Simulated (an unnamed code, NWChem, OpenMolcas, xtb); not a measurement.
**Ligand exchange: NaF + C3H9N → NaNH2 + C3H7F**

Species: NaF, singlet; C3H9N (propylamine) `CCCN`, singlet; NaNH2 `[NH2][Na]`, singlet; C3H7F (1-fluoropropane) `CCCF`, singlet. The partners trade F for NH2: Na–F and C–NH2 bonds give way to Na–NH2 and C–F.

Shapes, held fixed at every level: PBE0-D4/def2-TZVP. Flexible molecules stand in one conformer, not always the lowest. Programs: unnamed code, NWChem 7.3.0, OpenMolcas 26.06, xtb 6.7.1. A level may come from different programs for different species; with the same settings they agree closely. Electronic energies: no zero-point or thermal term.

```csv
level,kind,ΔE (kJ/mol)
GFN2-xTB,semi-empirical,+241.5
HF/STO-3G,Hartree–Fock,-20.1
HF/3-21G,Hartree–Fock,+91.7
HF/def2-SVP,Hartree–Fock,+152.7
PBE0/def2-SVP,global hybrid,+146.1
B3LYP/6-31G* (spherical functions),global hybrid,+133.7
```

B3LYP/6-31G* (spherical functions) gives ΔE = +133.7 kJ/mol; the levels span -20.1 to +241.5. They disagree on the sign: 5 of 6 are positive. GFN2-xTB strays far from the other rows. The median of the levels is +139.9. No measured value is set beside it here. Rows in sets without polarisation functions are far from converged.

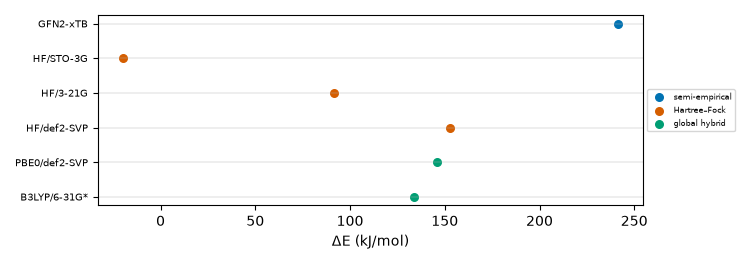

The values of the table, level by level.

Cost: NWChem (4 runs, 2 to 11 atoms), 1.6 to 30 s each on one thread. Some hosts were shared with other jobs.
